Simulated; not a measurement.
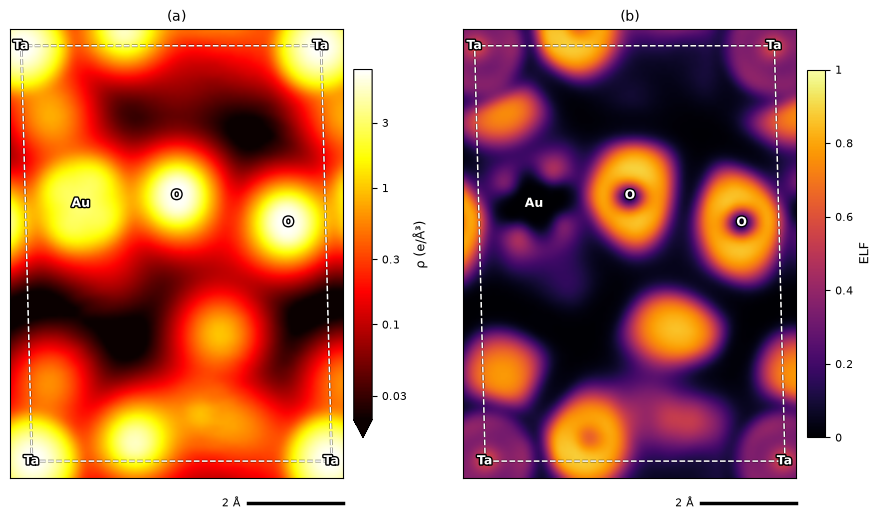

*Ta$_{3}$AsAu$_{2}$O$_{13}$. (a) valence charge density (pseudo); (b) ELF on the (101) plane of the conventional cell.*

Space group P1; a generated structure, not necessarily the stable one.

Level of theory: Kohn-Sham DFT of a periodic cell, PBE, JTH PAW.

The density is the valence pseudo-density of a PAW calculation; it isn't the true density close to the nuclei.

What do the fields say about this system?

- The section cuts through Ta, Au and O sites.
- Atoms just off the plane (As, 0.8 Å away and O, 0.4 Å away) can leave unmarked features too.
- Between the atoms the lowest density in this plane is 0.01 e/Å³.
- The features right at Ta lie inside the PAW spheres, where the map follows smoothed inner orbitals and isn't to be read closely.

The PBE single point behind this (19 atoms in its input) took 3.1 min of wall time on 8 threads of Arm Neoverse V2, with a peak memory of 8.8 GiB. The host was shared, so the time is rough. The program was a development build.
